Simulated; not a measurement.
# 1T-HfO2 on HfC(111): work function and capacitance, part 2 of 7

How does 1T-HfO2 on HfC(111) act as a gate dielectric or work-function layer?

Plane-wave DFT, LDA, built-in PAW.

So far: The starting structure; The bare metal.

### 2. The bare metal (continued)

Running mean over 2.706 and then 5.419 Å of the planar mean; the ramp of the sawtooth is left out. The electron's electrostatic potential energy less the Fermi level by z:

```
z (Å)  electron's electrostatic potential energy less the Fermi level (eV)
    4                                                                 4.58
    5                                                                 3.91
    6                                                                 2.19
    7                                                               -0.188
    8                                                                -2.69
    9                                                                -5.13
   10                                                                -7.36
   11                                                                -8.67
   12                                                                -9.05
   13                                                                -9.18
   14                                                                -9.31
   15                                                                -8.91
   16                                                                -7.39
   17                                                                -5.05
   18                                                                -2.48
   19                                                                0.206
   20                                                                 2.64
   21                                                                 4.22
   22                                                                 4.74
   23                                                                 4.81
```

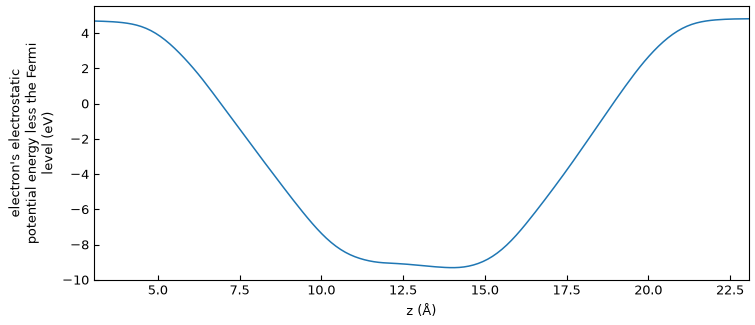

Electron's electrostatic potential energy less the Fermi level, plotted against z.

The relaxation took 6 steps and lowered the energy by 0.36 eV; the largest force on the free atoms ends at 0.0021 eV/Å.

The work function of the upper face is 4.83 eV.

### 3. Film on the metal, relaxed, 10 atoms, units 1

System of this step: 1 unit of 1T-HfO2 on HfC(111). The cell holds 10 atoms: 5 Hf, 3 C and 2 O. Its edges and angles: a = 3.240 Å, b = 3.240 Å, c = 31.737 Å, α = 90.0°, β = 90.0°, γ = 120.0°. Regions: metal, 7 atoms (4 Hf and 3 C); film, 3 atoms (2 O and 1 Hf). Vacuum lies along c.

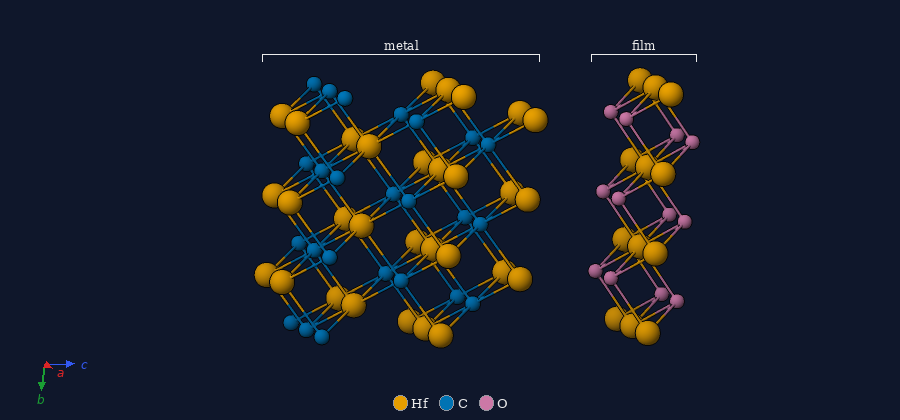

The cell of this step (hafnium orange, carbon blue, oxygen pink). 2×3×1 cells are drawn. Some periodic images of atoms are drawn too.

The structure is relaxed first, because levels and dipoles at a surface follow the positions of the outer atoms.

input.yaml

```yaml
crystal:
  lattice:
    - [3.24, 0.0, 0.0]
    - [-1.62, 2.8059223083, 0.0]
    - [0.0, 0.0, 31.7365149561]
  atoms:
    - { symbol: Hf, position: [0.66666667, 0.33333333, 0.2835850128] }
    - { symbol: C, position: [0.0, 0.0, 0.3262168944] }
    - { symbol: Hf, position: [0.33333333, 0.66666667, 0.3688487759] }
    - { symbol: C, position: [0.66666667, 0.33333333, 0.4114806575] }
    - { symbol: Hf, position: [0.0, 0.0, 0.454112539] }
    - { symbol: C, position: [0.33333333, 0.66666667, 0.4967444206] }
    - { symbol: Hf, position: [0.66666667, 0.33333333, 0.5393763022] }
    - { symbol: O, position: [0.66666667, 0.33333333, 0.6370555843] }
    - { symbol: Hf, position: [0.0, 0.0, 0.6767352858] }
    - { symbol: O, position: [0.33333333, 0.66666667, 0.7164149872] }
kpoints:
  mp_grid: { grid: [12, 12, 1] }
hamiltonian:
  xc: lda
scf:
  occupations: { method: fermi_dirac, width: 0.1 }
  convergence: { dr2_threshold: 1.0e-09 }
efield:
  axis: 3
  dipole_correction: true
  ramp_position: 0.97
  ramp_width: 0.06
relax:
  f_tol: 0.005
  max_steps: 90
  constraints: [{ sites: [0, 1, 2] }]
output:
  write_potential: true
  write_density: true
  volumetric_format: npy
```

On the command line:

```
$ dft run input.yaml --threads 8 --pin off --max-ram 12288MiB --backend cpu --events-out ev --progress --plain --runs-dir out
```

Numbers of over 12 decimals in the logs are rounded to 6 here.

Output:

```text
[...]
Crystal: 10 atoms, lattice volume = 288.523 Å³
Basis set: ecut = 420 eV, 5723 PW (Γ)
Bands: 93, of which v1, the nominal top of the filled ones, is band 77 counted from 1 (76 counted from 0)
Symmetry: 6 space group operations
[...]
k-points: 19 of 144 (time reversal used)
[...]
SCF iter   1: F=—  HF=-79231.003592 eV  |F-HF|=—  |Δ(HF+E_count)|=         —  Δρ=1.24e-2  dr2=5.98e0  ethr=1.77e-3  p=-0.091 e·Å  D=-5.70e-2 V/Å  ΔV_dip=1.81 eV  dr2_dipole=2.26e-1  V_vac-E_F(+/−)=6.98/5.17 eV  ⟨swp⟩=6.7  Hψ=6850  notcnv=0  defer=31
[...]
SCF iter  13: F=-79230.736522 eV  HF=-79230.736522 eV  |F-HF|=2.18e-10  |Δ(HF+E_count)|=   1.51e-9  Δρ=2.75e-7  dr2=2.80e-10  ethr=1.00e-12  p=-0.077 e·Å  D=-4.85e-2 V/Å  ΔV_dip=1.54 eV  dr2_dipole=1.77e-11  V_vac-E_F(+/−)=6.22/4.68 eV  ⟨swp⟩=11.8  Hψ=14570  notcnv=0
SCF 1 converged in 13 iterations: F = -79230.736522 eV  dr2 = 2.80e-10
[...]
relax step   1: F+E_penalty+E_count = -79230.73652159 eV  Δ(F+E_penalty+E_count) = +0.000e0 eV  max|allowed force component| = 4.604e0 eV/Å  Δτ_max = 0.0000 Å  (13 SCF iters, accepted)
[...]
SCF iter  12: F=-79231.908761 eV  HF=-79231.908761 eV  |F-HF|=1.63e-9  |Δ(HF+E_count)|=   9.66e-9  Δρ=7.10e-7  dr2=9.81e-10  ethr=1.00e-12  p=0.005 e·Å  D=3.13e-3 V/Å  ΔV_dip=-0.10 eV  dr2_dipole=1.24e-11  V_vac-E_F(+/−)=4.58/4.68 eV  ⟨swp⟩=9.7  Hψ=15843  notcnv=0
SCF 2 converged in 12 iterations: F = -79231.908761 eV  dr2 = 9.81e-10
relax step   2: F+E_penalty+E_count = -79231.90876149 eV  Δ(F+E_penalty+E_count) = -1.172e0 eV  max|allowed force component| = 2.325e0 eV/Å  Δτ_max = 0.1986 Å  (12 SCF iters, accepted)
[...]
SCF iter  13: F=-79232.423877 eV  HF=-79232.423877 eV  |F-HF|=4.66e-10  |Δ(HF+E_count)|=   3.78e-9  Δρ=5.85e-7  dr2=8.77e-10  ethr=1.00e-12  p=0.025 e·Å  D=1.58e-2 V/Å  ΔV_dip=-0.50 eV  dr2_dipole=1.63e-10  V_vac-E_F(+/−)=4.18/4.69 eV  ⟨swp⟩=8.1  Hψ=14449  notcnv=0
SCF 3 converged in 13 iterations: F = -79232.423877 eV  dr2 = 8.77e-10
relax step   3: F+E_penalty+E_count = -79232.42387747 eV  Δ(F+E_penalty+E_count) = -5.151e-1 eV  max|allowed force component| = 6.669e-1 eV/Å  Δτ_max = 0.1938 Å  (13 SCF iters, accepted)
[... from here on, the SCF cycles and remarks between the steps are left out ...]
relax step   4: F+E_penalty+E_count = -79232.46226079 eV  Δ(F+E_penalty+E_count) = -3.838e-2 eV  max|allowed force component| = 3.009e-1 eV/Å  Δτ_max = 0.1947 Å  (13 SCF iters, accepted)
relax step   5: F+E_penalty+E_count = -79232.50765653 eV  Δ(F+E_penalty+E_count) = -4.540e-2 eV  max|allowed force component| = 3.263e-1 eV/Å  Δτ_max = 0.1958 Å  (14 SCF iters, accepted)
relax step   6: F+E_penalty+E_count = -79232.58628753 eV  Δ(F+E_penalty+E_count) = -7.863e-2 eV  max|allowed force component| = 4.217e-1 eV/Å  Δτ_max = 0.1969 Å  (13 SCF iters, accepted)
relax step   7: F+E_penalty+E_count = -79232.73729920 eV  Δ(F+E_penalty+E_count) = -1.510e-1 eV  max|allowed force component| = 5.181e-1 eV/Å  Δτ_max = 0.1951 Å  (12 SCF iters, accepted)
relax step   8: F+E_penalty+E_count = -79232.98309024 eV  Δ(F+E_penalty+E_count) = -2.458e-1 eV  max|allowed force component| = 7.738e-1 eV/Å  Δτ_max = 0.1950 Å  (12 SCF iters, accepted)
relax step   9: F+E_penalty+E_count = -79233.26810252 eV  Δ(F+E_penalty+E_count) = -2.850e-1 eV  max|allowed force component| = 8.359e-1 eV/Å  Δτ_max = 0.1952 Å  (12 SCF iters, accepted)
relax step  10: F+E_penalty+E_count = -79233.45190581 eV  Δ(F+E_penalty+E_count) = -1.838e-1 eV  max|allowed force component| = 6.728e-1 eV/Å  Δτ_max = 0.1948 Å  (11 SCF iters, accepted)
relax step  11: F+E_penalty+E_count = -79233.56004698 eV  Δ(F+E_penalty+E_count) = -1.081e-1 eV  max|allowed force component| = 3.098e-1 eV/Å  Δτ_max = 0.2000 Å  (12 SCF iters, accepted)
relax step  12: F+E_penalty+E_count = -79233.57346422 eV  Δ(F+E_penalty+E_count) = -1.342e-2 eV  max|allowed force component| = 8.736e-2 eV/Å  Δτ_max = 0.0757 Å  (11 SCF iters, accepted)
relax step  13: F+E_penalty+E_count = -79233.57405831 eV  Δ(F+E_penalty+E_count) = -5.941e-4 eV  max|allowed force component| = 1.681e-2 eV/Å  Δτ_max = 0.0139 Å  (8 SCF iters, accepted)
SCF iter   1: F=—  HF=-79233.574097 eV  |F-HF|=—  |Δ(HF+E_count)|=         —  Δρ=8.95e-5  dr2=1.29e-4  ethr=8.89e-7  p=0.024 e·Å  D=1.49e-2 V/Å  ΔV_dip=-0.47 eV  dr2_dipole=4.84e-5  V_vac-E_F(+/−)=4.20/4.67 eV  ⟨swp⟩=2.0  Hψ=2682  notcnv=0  defer=72
[...]
SCF iter   7: F=-79233.574074 eV  HF=-79233.574074 eV  |F-HF|=7.28e-10  |Δ(HF+E_count)|=   1.50e-9  Δρ=2.80e-7  dr2=8.05e-10  ethr=1.00e-12  p=0.024 e·Å  D=1.49e-2 V/Å  ΔV_dip=-0.47 eV  dr2_dipole=1.25e-11  V_vac-E_F(+/−)=4.20/4.67 eV  ⟨swp⟩=8.3  Hψ=14282  notcnv=0
SCF 14 converged in 7 iterations: F = -79233.574074 eV  dr2 = 8.05e-10
relax step  14: F+E_penalty+E_count = -79233.57407384 eV  Δ(F+E_penalty+E_count) = -1.554e-5 eV  max|allowed force component| = 1.218e-3 eV/Å  Δτ_max = 0.0016 Å  (7 SCF iters, accepted)
NSCF: frozen V_eff on 19 k-points
[...]
SCF converged after 7 iterations
Free energy (F): -79233.574074 eV
[...]
Internal energy: -79233.426877 eV  (E = F + TS)
E sigma→0 (E₀):  -79233.500475 eV
Entropy (-TS):   -0.147197 eV (-14.720 meV/atom)
Fermi energy:    6.504056 eV
Dipole field:    D = 0.014871 V/Å  (p = 0.023712 e·Å, saw-weighted, corrected)
Work function:   Φ+ = 4.2012 eV   Φ− = 4.6732 eV
[...]
--- Forces (eV/Å), atoms counted from 1 ---
  atom   1  Hf     0.00000000     0.00000000     2.32632906
  atom   2  C     -0.00000000    -0.00000000    -1.63752438
  atom   3  Hf    -0.00000000     0.00000000    -0.68841303
  atom   4  C     -0.00000000     0.00000000    -0.00042500
  atom   5  Hf     0.00000000    -0.00000000    -0.00050749
  atom   6  C     -0.00000000     0.00000000    -0.00065779
  atom   7  Hf     0.00000000    -0.00000000     0.00022078
  atom   8  O      0.00000000    -0.00000000     0.00099275
  atom   9  Hf    -0.00000000     0.00000000    -0.00121843
  atom  10  O     -0.00000000     0.00000000     0.00073991
  max |Σ_I F_I| component: 4.64e-4 eV/Å
--- Band table (eV; the first three rows and the last of 19) ---
  k-point 0: bands = [... 73 lower, 5.4944, 5.4944, 5.8472, 6.7705, 7.5829, 7.5829, 7.6344, 7.6813, ... 12 higher]
  k-point 1: bands = [... 73 lower, 4.9818, 5.4158, 5.9053, 6.8107, 7.1189, 7.6329, 7.7310, 7.7738, ... 12 higher]
  k-point 2: bands = [... 73 lower, 4.4278, 5.2283, 5.8162, 6.3683, 6.7206, 7.4349, 7.6574, 8.1441, ... 12 higher]
  k-point 18: bands = [... 73 lower, 3.7098, 3.9547, 5.9887, 6.5206, 6.9101, 7.4060, 8.2403, 8.6080, ... 12 higher]
--- Relaxed structure (14 steps of the walk, 14 accepted, 0 SCFs on fresh bases) ---
  F+E_penalty+E_count = -79233.57407384 eV   max|allowed force component| = 1.218e-3 eV/Å
  atoms:
    - { symbol: Hf, position: [0.666667, 0.333333, 0.2835850128] }
    - { symbol: C, position: [-3.071617083324195e-17, 1.1102230308290111e-17, 0.326217] }
    - { symbol: Hf, position: [0.333333, 0.666667, 0.3688487759] }
    - { symbol: C, position: [0.666667, 0.333333, 0.410260] }
    - { symbol: Hf, position: [-3.88814425740314e-17, 1.1102230308289946e-17, 0.449608] }
    - { symbol: C, position: [0.333333, 0.666667, 0.495042] }
    - { symbol: Hf, position: [0.666667, 0.333333, 0.531063] }
    - { symbol: O, position: [0.666667, 0.333333, 0.597005] }
    - { symbol: Hf, position: [-1.212177215823024e-16, 1.1102230308292637e-17, 0.626803] }
    - { symbol: O, position: [0.333333, 0.666667, 0.655432] }
```

Wall time 1.8 min (8 threads of Arm Neoverse V2, shared host); peak memory 1.5 GiB; 14 min of CPU time.

Relaxation path:

```
step  energy less that of the first step (eV)  largest force component (eV/Å)
   1                                   0.0000                          4.6044
   2                                  -1.1722                          2.3254
   3                                  -1.6874                          0.6669
   4                                  -1.7257                          0.3009
   5                                  -1.7711                          0.3263
   6                                  -1.8498                          0.4217
   7                                  -2.0008                          0.5181
   8                                  -2.2466                          0.7738
   9                                  -2.5316                          0.8359
  10                                  -2.7154                          0.6728
  11                                  -2.8235                          0.3098
  12                                  -2.8369                          0.0874
  13                                  -2.8375                          0.0168
  14                                  -2.8376                          0.0012
```

The run keeps the 6 symmetry operations that it works with, so distortions that break them were not tested.

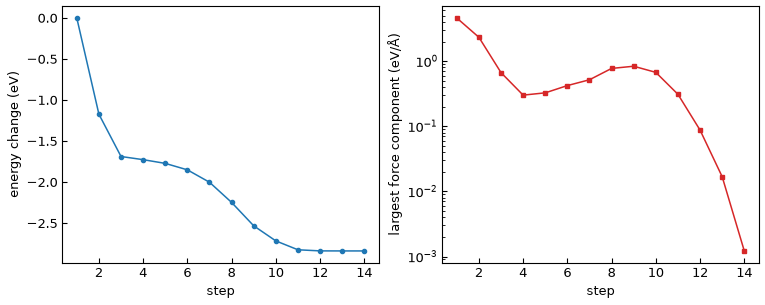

Energy and largest force along the relaxation.

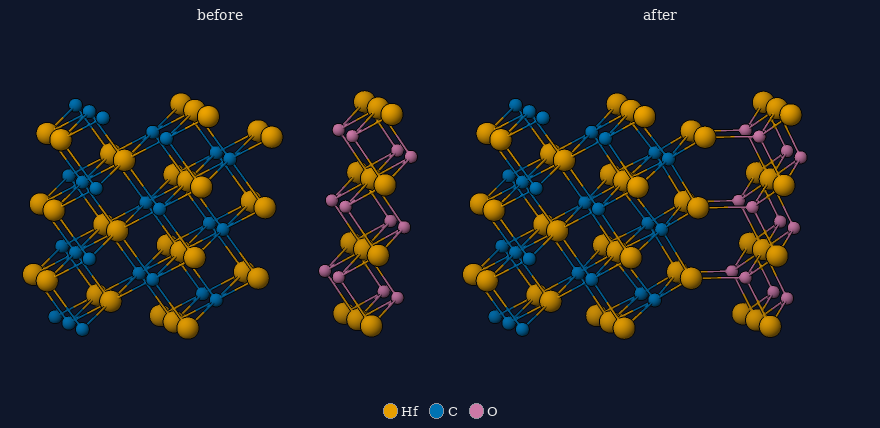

The structure before and after the relaxation, drawn at the same scale.

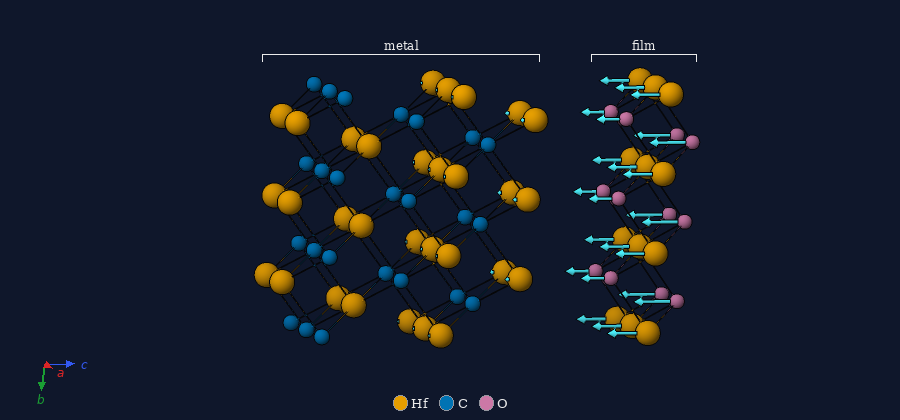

Displacements in the relaxation, scaled; the longest in the cell stands for 1.94 Å. 2×3×1 cells are drawn. Some periodic images of atoms are drawn too.

The atoms that moved most (Å):

```
atom     dx     dy      dz  length
 O10  0.000  0.000  -1.935   1.935
 Hf9  0.000  0.000  -1.585   1.585
  O8  0.000  0.000  -1.271   1.271
 Hf7  0.000  0.000  -0.264   0.264
 Hf5  0.000  0.000  -0.143   0.143
  C6  0.000  0.000  -0.054   0.054
  C4  0.000  0.000  -0.039   0.039
```

The relaxed structure:

```cif
data_structure
_symmetry_space_group_name_H-M 'P 1'
_symmetry_Int_Tables_number 1
_cell_length_a 3.2400
_cell_length_b 3.2400
_cell_length_c 31.7365
_cell_angle_alpha 90.000
_cell_angle_beta 90.000
_cell_angle_gamma 120.000
_cell_volume 288.52
loop_
_atom_site_label
_atom_site_type_symbol
_atom_site_fract_x
_atom_site_fract_y
_atom_site_fract_z
_atom_site_occupancy
Hf1 Hf 0.66667 0.33333 0.28359 1
C2 C 0.00000 0.00000 0.32622 1
Hf3 Hf 0.33333 0.66667 0.36885 1
C4 C 0.66667 0.33333 0.41026 1
Hf5 Hf 0.00000 0.00000 0.44961 1
C6 C 0.33333 0.66667 0.49504 1
Hf7 Hf 0.66667 0.33333 0.53106 1
O8 O 0.66667 0.33333 0.59700 1
Hf9 Hf 0.00000 0.00000 0.62680 1
O10 O 0.33333 0.66667 0.65543 1
```

Numbers from this step:

* energy at zero smearing: -79233.5005 eV
* work function, upper face: 4.201 eV
* work function, lower face: 4.673 eV
* dipole along the normal: 0.02371 e·Å
* step between the vacuum levels: -0.4720 eV

Running mean over 2.706 and then 5.419 Å of the planar mean; the ramp of the sawtooth is left out. Electron's electrostatic potential energy less the Fermi level against z:

```
z (Å)  electron's electrostatic potential energy less the Fermi level (eV)
  5.0                                                                 3.89
  7.5                                                                -1.45
 10.0                                                                -7.34
 12.5                                                                -9.06
 15.0                                                                -9.00
 17.5                                                                -9.06
 20.0                                                                -6.26
 22.5                                                               -0.362
 25.0                                                                 4.11
 27.5                                                                 4.20
```

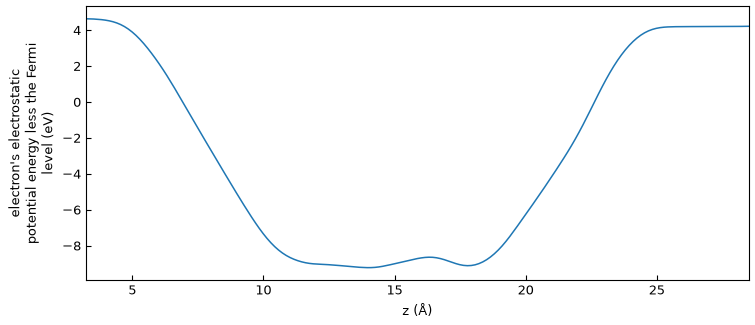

Electron's electrostatic potential energy less the Fermi level against z.

The relaxation took 14 steps and lowered the energy by 2.8 eV; the largest force on the free atoms ends at 0.0012 eV/Å.

The work function is now 4.20 eV, -0.63 eV from the bare metal.

### 4. Atoms held, 10 atoms, units 1, field 0.1 V/Å

A sawtooth potential applies the field, turning back in the middle of the vacuum. With the dipole correction the typed value is the field outside the slab. The induced dipole is small, so the SCF threshold is tight.

input.yaml

```yaml
crystal:
  lattice:
    - [3.24, 0.0, 0.0]
    - [-1.62, 2.8059223083, 0.0]
    - [0.0, 0.0, 31.7365149561]
  atoms:
    - { symbol: Hf, position: [0.6666666667, 0.3333333333, 0.2835850128] }
    - { symbol: C, position: [0.0, 0.0, 0.3262168944] }
    - { symbol: Hf, position: [0.3333333333, 0.6666666667, 0.3688487759] }
    - { symbol: C, position: [0.6666666667, 0.3333333333, 0.4102600239] }
    - { symbol: Hf, position: [0.0, 0.0, 0.4496075116] }
    - { symbol: C, position: [0.3333333333, 0.6666666667, 0.4950424806] }
    - { symbol: Hf, position: [0.6666666667, 0.3333333333, 0.5310630687] }
    - { symbol: O, position: [0.6666666667, 0.3333333333, 0.5970045112] }
    - { symbol: Hf, position: [0.0, 0.0, 0.6268028425] }
    - { symbol: O, position: [0.3333333333, 0.6666666667, 0.6554320937] }
kpoints:
  mp_grid: { grid: [12, 12, 1] }
hamiltonian:
  xc: lda
scf:
  occupations: { method: fermi_dirac, width: 0.1 }
  convergence: { dr2_threshold: 1.0e-10 }
efield:
  axis: 3
  dipole_correction: true
  ramp_position: 0.97
  ramp_width: 0.06
  amplitude: 0.1
output:
  write_potential: true
  write_density: true
  volumetric_format: npy
```

Output:

```text
[...]
Crystal: 10 atoms, lattice volume = 288.523 Å³
Basis set: ecut = 420 eV, 5723 PW (Γ)
Bands: 93, of which v1, the nominal top of the filled ones, is band 77 counted from 1 (76 counted from 0)
Symmetry: 6 space group operations
[...]
k-points: 19 of 144 (time reversal used)
[...]
SCF iter   1: F=—  HF=-79247.116965 eV  |F-HF|=—  |Δ(HF+E_count)|=         —  Δρ=1.01e-1  dr2=1.06e2  ethr=3.10e-3  p=0.073 e·Å  D=4.58e-2 V/Å  ΔV_dip=-1.45 eV  dr2_dipole=2.28e0  V_vac-E_F(+/−)=8.56/7.10 eV  ⟨swp⟩=6.5  Hψ=6972  notcnv=0  defer=33
[...]
SCF iter  18: F=-79233.580100 eV  HF=-79233.580100 eV  |F-HF|=1.02e-10  |Δ(HF+E_count)|=  3.35e-10  Δρ=5.31e-8  dr2=2.03e-11  ethr=1.00e-12  p=0.097 e·Å  D=6.07e-2 V/Å  ΔV_dip=-1.93 eV  dr2_dipole=5.50e-13  V_vac-E_F(+/−)=5.08/4.09 eV  ⟨swp⟩=19.2  Hψ=8644  notcnv=0
SCF 1 converged in 18 iterations: F = -79233.580100 eV  dr2 = 2.03e-11
[...]
SCF converged after 18 iterations
Free energy (F): -79233.580100 eV
[...]
Internal energy: -79233.432659 eV  (E = F + TS)
E sigma→0 (E₀):  -79233.506379 eV
Entropy (-TS):   -0.147441 eV (-14.744 meV/atom)
Fermi energy:    6.403972 eV
Dipole field:    D = 0.060721 V/Å  (p = 0.096819 e·Å, saw-weighted, corrected)
Work function:   not extracted (applied field tilts the vacuum); planar V_es + V_field profile in the machine report
[...]
--- Band table (eV; the first three rows and the last of 19) ---
  k-point 0: bands = [... 73 lower, 5.3941, 5.3941, 5.7321, 6.6688, 7.4848, 7.4848, 7.5405, 7.5869, ... 12 higher]
  k-point 1: bands = [... 73 lower, 4.8810, 5.3155, 5.7922, 6.7092, 7.0181, 7.5407, 7.6332, 7.6748, ... 12 higher]
  k-point 2: bands = [... 73 lower, 4.3275, 5.1279, 5.7076, 6.2665, 6.6201, 7.3332, 7.5638, 8.0484, ... 12 higher]
  k-point 18: bands = [... 73 lower, 3.6097, 3.8540, 5.8905, 6.4204, 6.8095, 7.3056, 8.1487, 8.5171, ... 12 higher]
```

Wall time 14 s (8 threads); peak memory 1.5 GiB.

Numbers from this step:

| Property | Result |
| --- | --- |
| energy at zero smearing | -79233.5064 eV |
| dipole along the normal | 0.09682 e·Å |

The dipole is 0.0968 e·Å.

(Part 2 of 7 ends here.)

[Logs are printed without paths, hosts, clocks, repeated set-up lines and the standing remarks that a program may print on its own settings, such as how far it seeks lower states.]

[Hosts, paths, dates, database ids (printed as entryN), source tags and the programs' standing remarks are cut or masked in the printed files.]

[Maps of the electrostatic potential energy from the program leave out the sawtooth potential of an applied field or a dipole correction, so their vacuum need not be flat; planar profiles and work functions include it.]
